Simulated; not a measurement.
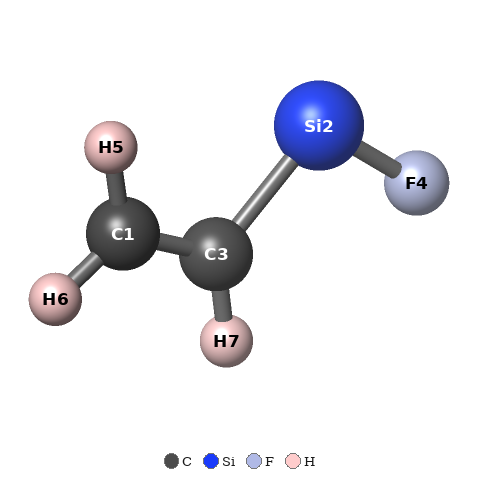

The geometry was computed by an optimisation with PBE0-D4/def2-TZVP. No frequency run is at hand to confirm it as a minimum.

List the bonds and their lengths.

```
  bond  length (Å)
 C1–C3       1.337
 C1–H5       1.090
 C1–H6       1.087
Si2–C3       1.871
Si2–F4       1.619
 C3–H7       1.089
```

Time and hardware: the PBE0-D4/def2-TZVP run behind this (7 atoms in its input) took 19 s of wall time on 2 threads of Arm Neoverse V2. The host was shared, and the program was a development build.
